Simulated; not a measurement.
# Ir(111) + 3 layers Rh(111) / 5.0 Å vacuum / Ir(111) under bias

Aim: the current through Ir(111) + 3 layers Rh(111) / 5.0 Å vacuum / Ir(111) against voltage, with the density solved under bias.

Main program and level: unnamed code; plane-wave DFT, PBE, PAW files; density and current solved under bias between two reservoirs (Landauer), atoms on ideal sites; PAW set soft_1.

## (1) The structure

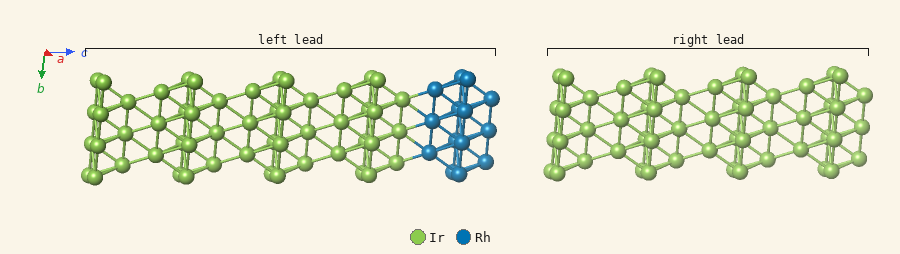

Start, viewed from the side, with the c axis across the page; iridium green, rhodium blue. 1×3×1 cells are drawn. Some periodic images of atoms are drawn too.

The cell holds 25 atoms: 22 Ir and 3 Rh. Its edges and angles: a = 2.715 Å, b = 2.715 Å, c = 69.828 Å, α = 90.0°, β = 90.0°, γ = 120.0°. It derives from Ir and Rh. Regions: left lead, 14 atoms (11 Ir and 3 Rh); right lead, 11 atoms (11 Ir). Vacuum lies along c.

## (2) Current against voltage

The density is solved on a 8×8 mesh with one point along the slab's normal, since vacuum closes the cell; the transmission takes a finer 18×18 mesh, because tunnelling weighs small parts of the zone. The current is taken at 300 K, and the energy step of 0.036 eV resolves that Fermi function; the density is filled with the wider smearing of 0.1 eV, which the coarser mesh needs. The outer part of each lead acts as a reservoir. Both signs of the bias are run because the two electrodes differ.

Contents of input.yaml:

```yaml
crystal:
  lattice:
    - [2.7148657757, 0.0, 0.0]
    - [-1.3574328878, 2.3511427296, 0.0]
    - [0.0, 0.0, 69.8279061553]
  atoms:
    - { symbol: Ir, position: [0.0, 0.0, 0.1002464543] }
    - { symbol: Ir, position: [0.3333333333, 0.6666666667, 0.131991336] }
    - { symbol: Ir, position: [0.6666666667, 0.3333333333, 0.1637362177] }
    - { symbol: Ir, position: [0.0, 0.0, 0.1954810995] }
    - { symbol: Ir, position: [0.3333333333, 0.6666666667, 0.2272259812] }
    - { symbol: Ir, position: [0.6666666667, 0.3333333333, 0.258970863] }
    - { symbol: Ir, position: [0.0, 0.0, 0.2907157447] }
    - { symbol: Ir, position: [0.3333333333, 0.6666666667, 0.3224606265] }
    - { symbol: Ir, position: [0.6666666667, 0.3333333333, 0.3542055082] }
    - { symbol: Ir, position: [0.0, 0.0, 0.38595039] }
    - { symbol: Ir, position: [0.3333333333, 0.6666666667, 0.4176952717] }
    - { symbol: Rh, position: [0.6666666667, 0.3333333333, 0.4489941937] }
    - { symbol: Rh, position: [0.0, 0.0, 0.4798471559] }
    - { symbol: Rh, position: [0.3333333333, 0.6666666667, 0.5107001181] }
    - { symbol: Ir, position: [0.0, 0.0, 0.5823047283] }
    - { symbol: Ir, position: [0.3333333333, 0.6666666667, 0.61404961] }
    - { symbol: Ir, position: [0.6666666667, 0.3333333333, 0.6457944918] }
    - { symbol: Ir, position: [0.0, 0.0, 0.6775393735] }
    - { symbol: Ir, position: [0.3333333333, 0.6666666667, 0.7092842553] }
    - { symbol: Ir, position: [0.6666666667, 0.3333333333, 0.741029137] }
    - { symbol: Ir, position: [0.0, 0.0, 0.7727740188] }
    - { symbol: Ir, position: [0.3333333333, 0.6666666667, 0.8045189005] }
    - { symbol: Ir, position: [0.6666666667, 0.3333333333, 0.8362637823] }
    - { symbol: Ir, position: [0.0, 0.0, 0.868008664] }
    - { symbol: Ir, position: [0.3333333333, 0.6666666667, 0.8997535457] }
kpoints:
  mp_grid: { grid: [8, 8, 1] }
hamiltonian:
  xc: pbe
  pseudopotentials: { kind: paw, paw: { folder: soft_1 } }
scf:
  occupations: { method: fermi_dirac, width: 0.1 }
  max_iter: 80
output:
  current_voltage:
    leads: [[4, 5], [18, 19]]
    bias: [0.5, -0.5, 1.0, -1.0]
    kmesh: [18, 18]
    de: 0.036
    electrode_ends: [13, 14]
  write_potential: true
  write_density: true
  volumetric_format: npy
  elf: true
```

Started as:

```bash
$ dft run input.yaml --threads 4 --pin off --max-ram 15360MiB --backend cpu --events-out ev --progress --plain --runs-dir out
```

Numbers of over 12 decimals in the logs are rounded to 6 here.

The log of the run:

```text
Engine: dft, aarch64-unknown-linux-gnu
Pseudopotentials: kind: paw
Pseudopotential: Ir, paw, valence charge 17, recommended cutoff 420 eV (normal), soft_1/Ir.paw
Pseudopotential: Rh, paw, valence charge 17, recommended cutoff 420 eV (normal), soft_1/Rh.paw
Functional definition: PBE
  parameter kappa = 0.804
  parameter beta = 0.066725
  exchange = pbe_x(kappa = kappa, mu = beta*pi^2/3)
  correlation = pbe_c(beta = beta)
Crystal: 25 atoms, lattice volume = 445.714 Å³
Basis set: ecut = 420 eV, 8807 PW (Γ)
Bands: 255, of which v1, the nominal top of the filled ones, is band 213 counted from 1 (212 counted from 0)
Symmetry: 6 space group operations
Space group: P3m1 (ITA 156), of the structure as read, at distance tolerance 7.6e-5 Å
k-points: 10 of 64 (time reversal used)
Non-local potential: Ir, projectors of the file, l = 0: 3, l = 1: 2, l = 2: 2, l = 3: 1
Non-local potential: Rh, projectors of the file, l = 0: 3, l = 1: 2, l = 2: 2, l = 3: 1
PAW form: soft (Blöchl's): semilocal exchange-correlation on the pseudo side does not see the compensation charge
PAW one-centre angular grid: Ir, 590 points (default); XC on 64 Gauss nodes
PAW one-centre angular grid: Rh, 590 points (default); XC on 64 Gauss nodes
Initial wavefunctions: pseudopotential atomic-orbital guess
Functional: x = pbe(κ = 0.804, μ = 0.219515), c = pbe(β = 0.066725)
SCF iter   1: F=—  HF=-281819.564140 eV  |F-HF|=—  |Δ(HF+E_count)|=         —  Δρ=7.11e-2  dr2=4.91e2  ethr=3.10e-3  ⟨swp⟩=7.1  Hψ=9614  notcnv=0  defer=48
preconditioner: auto → LDOS  [metal: Δε(μ)=0.008 eV  Ē_g=6.753 eV  σ=0.100 eV  W_gap=0.02  n_scr=114 (ndim 8)  ℏωp=26.4 eV  f_vac=0.183  D(μ)=32.77/eV (n_scr^D=410)  β→1.0]
SCF iter   2: F=—  HF=-281818.848995 eV  |F-HF|=—  |Δ(HF+E_count)|=   7.15e-1  Δρ=6.32e-2  dr2=1.68e2  ethr=3.10e-3  ⟨swp⟩=3.0  Hψ=6186  notcnv=0  defer=83
SCF iter   3: F=—  HF=-281815.429268 eV  |F-HF|=—  |Δ(HF+E_count)|=    3.42e0  Δρ=1.06e-2  dr2=1.68e0  ethr=3.10e-3  ⟨swp⟩=2.6  Hψ=5176  notcnv=0  defer=84
SCF iter   4: F=—  HF=-281815.273484 eV  |F-HF|=—  |Δ(HF+E_count)|=   1.56e-1  Δρ=2.65e-3  dr2=1.36e-1  ethr=3.96e-4  ⟨swp⟩=2.8  Hψ=5039  notcnv=0  defer=83
SCF iter   5: F=—  HF=-281815.274432 eV  |F-HF|=—  |Δ(HF+E_count)|=   9.48e-4  Δρ=1.51e-3  dr2=3.37e-1  ethr=3.19e-5  ⟨swp⟩=2.1  Hψ=3552  notcnv=0  defer=83
SCF iter   6: F=—  HF=-281815.274005 eV  |F-HF|=—  |Δ(HF+E_count)|=   4.27e-4  Δρ=5.27e-4  dr2=9.58e-3  ethr=3.19e-5  ⟨swp⟩=1.0  Hψ=2465  notcnv=0  defer=83
SCF iter   7: F=—  HF=-281815.274009 eV  |F-HF|=—  |Δ(HF+E_count)|=   3.93e-6  Δρ=1.55e-4  dr2=1.72e-3  ethr=2.25e-6  ⟨swp⟩=1.8  Hψ=3129  notcnv=0  defer=83
SCF iter   8: F=—  HF=-281815.274003 eV  |F-HF|=—  |Δ(HF+E_count)|=   6.34e-6  Δρ=9.28e-5  dr2=1.14e-3  ethr=4.06e-7  ⟨swp⟩=2.0  Hψ=2932  notcnv=0  defer=83
SCF iter   9: F=—  HF=-281815.274013 eV  |F-HF|=—  |Δ(HF+E_count)|=   1.02e-5  Δρ=2.60e-5  dr2=1.13e-4  ethr=2.67e-7  ⟨swp⟩=1.1  Hψ=2574  notcnv=0  defer=83
SCF iter  10: F=—  HF=-281815.274015 eV  |F-HF|=—  |Δ(HF+E_count)|=   2.09e-6  Δρ=5.26e-6  dr2=6.82e-7  ethr=2.66e-8  ⟨swp⟩=1.9  Hψ=3012  notcnv=0  defer=83
SCF iter  11: F=—  HF=-281815.274489 eV  |F-HF|=—  |Δ(HF+E_count)|=   4.74e-4  Δρ=3.94e-6  dr2=2.29e-7  ethr=2.35e-11  ⟨swp⟩=12.5  Hψ=9151  notcnv=0
SCF iter  12: F=-281815.274489 eV  HF=-281815.274489 eV  |F-HF|=4.74e-8  |Δ(HF+E_count)|=  8.15e-10  Δρ=2.62e-6  dr2=5.28e-8  ethr=2.35e-11  ⟨swp⟩=3.7  Hψ=5793  notcnv=0
SCF 1 converged in 12 iterations: F = -281815.274489 eV  dr2 = 5.28e-8
[...]
bias +0 V, iteration  1: dr2 3.86e-2 eV, mean Fermi level 18.9471 eV
bias +0 V, iteration  2: dr2 2.11e-3 eV, mean Fermi level 18.9496 eV
bias +0 V, iteration  3: dr2 5.82e-4 eV, mean Fermi level 18.9485 eV
bias +0 V, iteration  4: dr2 3.52e-5 eV, mean Fermi level 18.9488 eV
bias +0 V, iteration  5: dr2 7.10e-6 eV, mean Fermi level 18.9490 eV
bias +0 V, iteration  6: dr2 1.15e-6 eV, mean Fermi level 18.9491 eV
bias +0 V, iteration  7: dr2 7.33e-8 eV, mean Fermi level 18.9491 eV
bias +0.5 V, iteration  1: dr2 1.52e3 eV, mean Fermi level 18.8991 eV
bias +0.5 V, iteration  2: dr2 4.40e2 eV, mean Fermi level 18.9224 eV
bias +0.5 V, iteration  3: dr2 2.41e-1 eV, mean Fermi level 18.9265 eV
bias +0.5 V, iteration  4: dr2 4.72e-1 eV, mean Fermi level 18.9278 eV
bias +0.5 V, iteration  5: dr2 2.85e-3 eV, mean Fermi level 18.9280 eV
bias +0.5 V, iteration  6: dr2 2.45e-4 eV, mean Fermi level 18.9279 eV
bias +0.5 V, iteration  7: dr2 3.92e-5 eV, mean Fermi level 18.9277 eV
[...]
bias -1 V, iteration  4: dr2 5.34e-5 eV, mean Fermi level 18.9960 eV
bias -1 V, iteration  5: dr2 3.48e-5 eV, mean Fermi level 18.9953 eV
bias -1 V, iteration  6: dr2 3.72e-6 eV, mean Fermi level 18.9956 eV
bias -1 V, iteration  7: dr2 2.34e-7 eV, mean Fermi level 18.9957 eV
bias -1 V, iteration  8: dr2 2.13e-8 eV, mean Fermi level 18.9957 eV
transmission: 185 of 1850 steps passed
transmission: 370 of 1850 steps passed
[...]
transmission: 1850 of 1850 steps passed
WARN: The output density's exchange-correlation potential varies sharply where the density is thin. Do not read a vacuum level from v_tot or v_xc, or from such a field of the output density. On a cell that repeats whose density bears no net charge and no dipole along the vacuum's axis use v_es (v_loc + v_h of the components); under efield.dipole_correction with no amplitude use v_es + v_field, which holds any externa [...]
SCF converged after 12 iterations
Free energy (F): -281815.274489 eV
Harris-Foulkes:  -281815.274489 eV  (|F-HF|=4.74e-8)
Internal energy: -281814.167071 eV  (E = F + TS)
E sigma→0 (E₀):  -281814.720780 eV
Entropy (-TS):   -1.107418 eV (-44.297 meV/atom)
Fermi energy:    18.946302 eV
--- Per-component energies (eV) ---
  E_band       = -4778.164104
  E_kinetic    = 13491.218584
  E_local      = -745885.703780  (includes V_loc(G=0)·N_el)
  E_nonlocal   = 5074.806029
  E_hartree    = 367993.049353
  E_xc         = -5670.188124
  E_vxc        = -6406.113196  (∫ρ·V_xc dr)
  E_paw        = -214644.095041  (= ΣΔE_a)
  E_vpaw       = -7038.557356  (= ΣTr[D̂ρ^β])
  E_aug_tail   = 0.007792  (compensation charges beyond the density's cutoff)
  E_ewald      = 297826.738116
  E_smearing   = -1.107418  (= −TS)
  E_closure    = 0.000000  (closes the sum)
  Σ components = -281815.274489   (vs F -281815.274489, Δ=0.00e0)
--- Band table (eV; the first three rows and the last of 10) ---
  k-point 0: bands = [... 209 lower, 17.7145, 17.7145, 17.7219, 17.7219, 17.7919, 17.7919, 17.8644, 17.8644, ... 38 higher]
  k-point 1: bands = [... 209 lower, 17.4600, 17.4966, 17.5873, 17.6240, 17.6712, 17.6882, 17.8470, 17.8608, ... 38 higher]
  k-point 2: bands = [... 209 lower, 17.7243, 17.7971, 17.8103, 17.8966, 17.9708, 17.9959, 18.0457, 18.1771, ... 38 higher]
  k-point 9: bands = [... 209 lower, 19.1870, 19.2820, 19.3212, 19.3639, 19.3707, 19.4598, 19.4699, 19.5144, ... 38 higher]
--- Current–voltage curve ---
  leads      : [4, 5] from 7.00 to 29.17 and [18, 19] from 40.66 to 62.83 Å, reservoirs outside 21.11 and 48.72
  electrodes : end at 35.66 and 40.66 Å
  density    : 280 bands, filled at a thermal energy of 1.000e-1 eV; current at 300 K
  bias (V)   current (A)   every other point   every other energy   edges, levels   drop (V)   electrons moved   misfit (meV)   iterations
        +0      0.0000e0            0.0000e0             0.0000e0        0.0000e0     +0.000            0.00e0           37.7   7
      +0.5     2.4271e-6           2.2114e-6            2.4258e-6       3.2734e-9     +0.489           7.39e-3           36.9   10
      -0.5    -2.3946e-6          -2.3692e-6           -2.3963e-6       1.4778e-8     -0.491          -7.33e-3           38.0   7
        +1     4.6529e-6           4.5188e-6            4.6565e-6      3.4311e-10     +0.980           1.47e-2           36.8   7
        -1    -4.2948e-6          -4.0530e-6           -4.3010e-6      4.8729e-10     -0.984          -1.44e-2           38.3   8
  At 0 V the conductance is 5.0264e-6 S, 7.8746e13 S/m².
```

It took 12 min on 4 threads of Arm Neoverse V2, shared host; peak memory 3.5 GiB; 41 min of CPU time.

In the SCF lines HF is the Harris–Foulkes energy and dr2 the Hartree energy of the density residual, in eV; the loop may stop once dr2 is under the threshold and the program's other checks hold. Hψ counts applications of the Hamiltonian.

This step gave:

```yaml
free_energy: -281815.2745 eV
energy_at_zero_smearing: -281814.7208 eV
fermi_energy: 18.95 eV
conductance_at_0_v: 7.87e13 S/m²
conductance_at_0_v_per_cell: 0.06487 G₀
current_at_0p5_v: 2.43e-6 A
voltage_drop_at_0p5_v: 0.4890 V
current_at_minus_0p5_v: -2.39e-6 A
voltage_drop_at_minus_0p5_v: -0.4910 V
current_at_1_v: 4.65e-6 A
voltage_drop_at_1_v: 0.9803 V
current_at_minus_1_v: -4.29e-6 A
voltage_drop_at_minus_1_v: -0.9836 V
cell_area: 6.383 Å²
i_v_at_the_lowest_positive_bias_per_cell: 0.06265 G₀
```

Cell area 6.383 Å². Current through one cell, I against bias:

```tsv
bias (V)	current through one cell, I (μA)
-1.000	-4.29
-0.500	-2.39
0.000	0
0.500	2.43
1.000	4.65
```

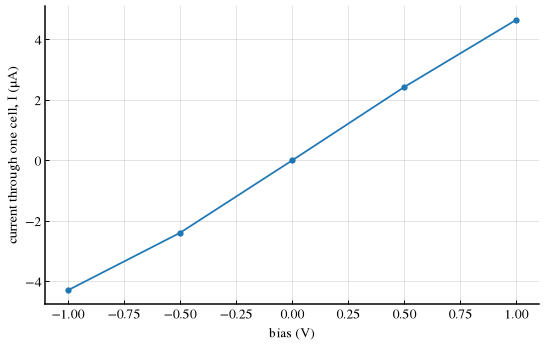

Current through one cell, I against bias.

Curves for up to five of the biases; the window between the two Fermi levels is ±V/2. Table of transmission per spin, zone mean by energy, zero at the mean Fermi level; read off at these points:

```tsv
energy (eV)	0 V	0.5 V	-0.5 V	1 V	-1 V
-0.70	-	-	-	0.0542	0.0749
-0.60	-	-	-	0.0348	0.0803
-0.50	-	0.0543	0.0664	0.0617	0.0597
-0.47	-	0.0502	0.0773	0.0486	0.0571
-0.40	-	0.0520	0.0583	0.0633	0.0607
-0.32	-	0.0502	0.0646	0.0934	0.0656
-0.30	-	0.0498	0.0671	0.0735	0.0635
-0.22	0.0647	0.0526	0.0737	0.0546	0.0670
-0.20	0.0632	0.0542	0.0778	0.0538	0.0652
-0.18	0.0607	0.0561	0.0829	0.0531	0.0627
-0.10	0.0627	0.0700	0.0781	0.0539	0.0580
-0.04	0.0639	0.0701	0.0635	0.0519	0.0570
0.00	0.0639	0.0649	0.0604	0.0529	0.0570
0.07	0.0740	0.0640	0.0500	0.0546	0.0614
0.10	0.0702	0.0624	0.0479	0.0597	0.0623
0.20	0.0610	0.0605	0.0468	0.0698	0.0516
0.22	0.0618	0.0605	0.0472	0.0720	0.0470
0.30	-	0.0616	0.0503	0.0687	0.0410
0.40	-	0.0546	0.0506	0.0578	0.0413
0.50	-	0.0540	0.0468	0.0544	0.0445
0.60	-	-	-	0.0556	0.0539
0.70	-	-	-	0.0542	0.0576
```

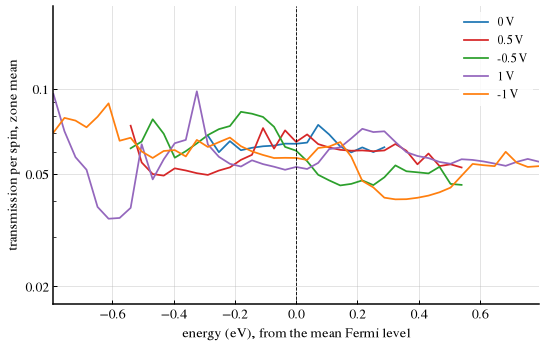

Transmission per spin, zone mean against energy.

The open channels of the leads at 0 V, zone mean by energy, zero at the Fermi level:

```tsv
energy (eV)	channels left	channels right
-0.288	1.45	1.45
-0.252	1.45	1.45
-0.216	1.45	1.45
-0.180	1.41	1.41
-0.144	1.41	1.41
-0.108	1.41	1.41
-0.072	1.49	1.49
-0.036	1.52	1.52
0.000	1.60	1.56
0.036	1.65	1.65
0.072	1.69	1.69
0.108	1.65	1.65
0.144	1.73	1.73
0.180	1.84	1.80
0.216	1.84	1.88
0.252	1.78	1.78
0.288	1.71	1.71
```

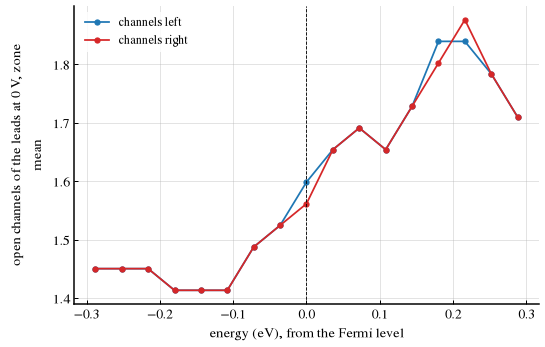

Open channels of the leads at 0 V, zone mean, plotted against energy.

The Hartree potential energy less that at 0 V, planar mean by z:

```tsv
z (Å)	0.5 V (eV)	-0.5 V (eV)	1 V (eV)	-1 V (eV)
0	-0.0268	0.0196	-0.0497	0.0411
10	0.228	-0.227	0.456	-0.453
20	0.225	-0.223	0.449	-0.446
30	0.218	-0.221	0.440	-0.444
40	-0.262	0.263	-0.527	0.521
50	-0.265	0.269	-0.533	0.539
60	-0.271	0.273	-0.544	0.547
```

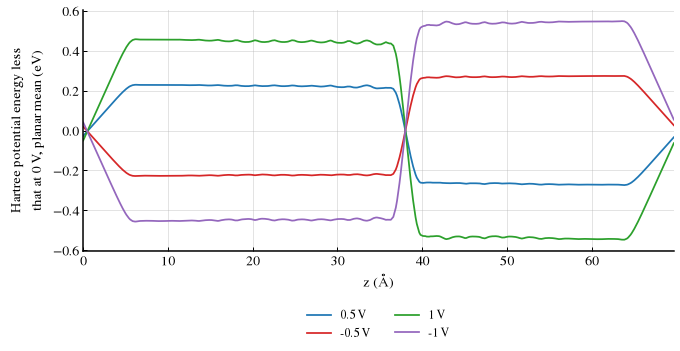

Hartree potential energy less that at 0 V, planar mean, plotted against z.

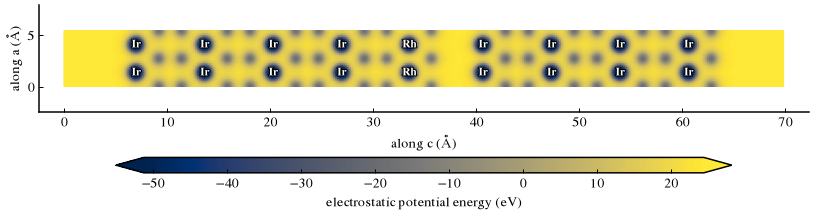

Electrostatic potential energy in the ca plane at fractional y = 0.000, with atoms of Ir and Rh within 0.2 Å of it. With pseudopotentials it is smooth inside the atoms' cores, unlike the true potential. The map starts off the cell's origin, so that atoms lie inside it.

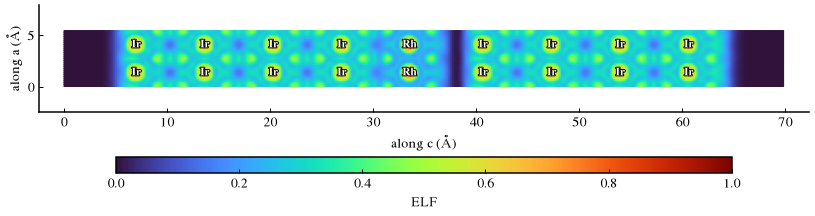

ELF in the ca plane at fractional y = 0.000, with atoms of Ir and Rh within 0.2 Å of it. It is the smooth field of the valence electrons, not physical close to the nuclei. The map starts off the cell's origin, so that atoms lie inside it.

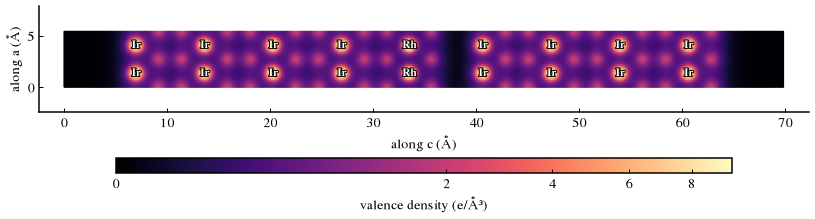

Valence density in the ca plane at fractional y = 0.000, with atoms of Ir and Rh within 0.2 Å of it. It is the smooth field of the valence electrons, not physical close to the nuclei. The map starts off the cell's origin, so that atoms lie inside it. The colour scale is stretched toward low values.

The biased cycles converged, and the potential of a lead differs from one period to the next by at most 38 meV, within some hundredths of an eV as wanted.

By hand: at 1 V the transmission averages 0.0605 per spin between −V/2 and V/2, so I ≈ G0 T V = 7.748×10⁻⁵ S × 0.0605 × 1 V = 4.7e-6 A, against 4.7e-6 A from the program's sum.

## (3) Differences of the sweep

This step: plane-wave DFT, PBE, PAW files; density and current solved under bias between two reservoirs (Landauer), differences of the sweep; PAW set soft_1.

The dI/dV by differences by bias:

```tsv
bias (V)	dI/dV by differences (G0 a cell)
-0.750	0.0491
-0.250	0.0618
0.250	0.0627
0.750	0.0575
```

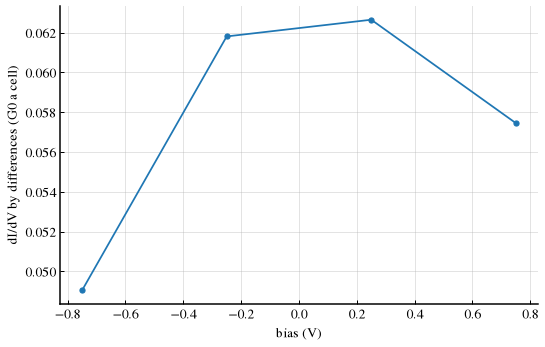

dI/dV by differences, plotted against bias.

Rectification, by row:

```tsv
|V| (V)	I(+V) / |I(-V)|
0.5	1.014
1	1.083
```

## (4) Outcome

```
conductance at 0 V        : 7.9e13 S/m²
current density at -1 V   : -6.73e13 A/m²
current density at -0.5 V : -3.75e13 A/m²
current density at 0.5 V  : 3.80e13 A/m²
current density at 1 V    : 7.29e13 A/m²
voltage drop at 1 V       : 0.980 V
```

The junction passes 7.3e13 A/m² at 1 V and has a conductance of 7.9e13 S/m² at 0 V. With 0.065 G0 per surface cell the junction lies between tunnelling and contact. 98.0 % of the bias falls between the cuts in the two leads at 1 V, the rest at the reservoirs. From 0.5 to 1 V in size, I/V changes by a factor of 0.96 on the positive branch (near linear) and 0.90 on the negative one (near linear). At ±1 V the current is 1.1 times larger when the lower lead has the higher Fermi level, and the half mesh gives the same sense (1.1). On every other k-point the current differs by up to 8.9 % (at 0.5 V), a sign, though no proof, that the mesh serves. Spin-orbit coupling is left out, which matters for Ir. Rh(111) is stretched by 0.95 % in plane to fit Ir(111), at its own atomic volume.

[Logs are printed without paths, hosts, clocks, repeated set-up lines and the standing remarks that a program may print on its own settings, such as how far it seeks lower states.]

[Hosts, paths, dates, database ids (printed as entryN), source tags and the programs' standing remarks are cut or masked in the printed files.]
